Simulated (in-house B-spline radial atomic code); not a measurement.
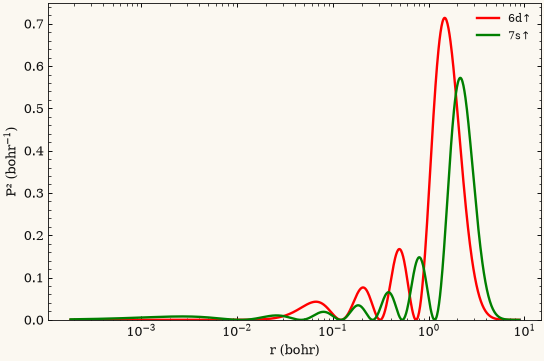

The Ds⁺ ion; electrons: [Rn] 5f14 6d7 7s2 (high spin). All numbers are computed, not measured: scalar-relativistic (spin-free one-electron X2C) BLYP, spin-polarised, spherical fractional occupations, Fermi nucleus, basis-set limit (an in-house B-spline radial code). Radial functions and radii carry no picture-change correction.

```
Z = 110
electrons = 109.0
configuration = [Rn] 5f14 6d7 7s2
hamiltonian = x2c
method = b88,lyp
spin_polarised = True
nucleus = fermi
rms_radius = 6.0522139476378785
mass_number = 282
atomic_mass = 282.166174
speed_of_light = 137.035999084
```

The plot shows the radial probability densities P² of 6d up and 7s up.

Q: Read the plot.

Answer: 6d up: outer maximum at 1.47 bohr, ⟨r⟩ = 1.80 bohr, 3 nodes, eigenvalue −16.8 eV; 7s up: outer maximum at 2.14 bohr, ⟨r⟩ = 2.44 bohr, 6 nodes, eigenvalue −17.4 eV.

Cost: the run behind this needed 0.33 s on one thread (processor not recorded).
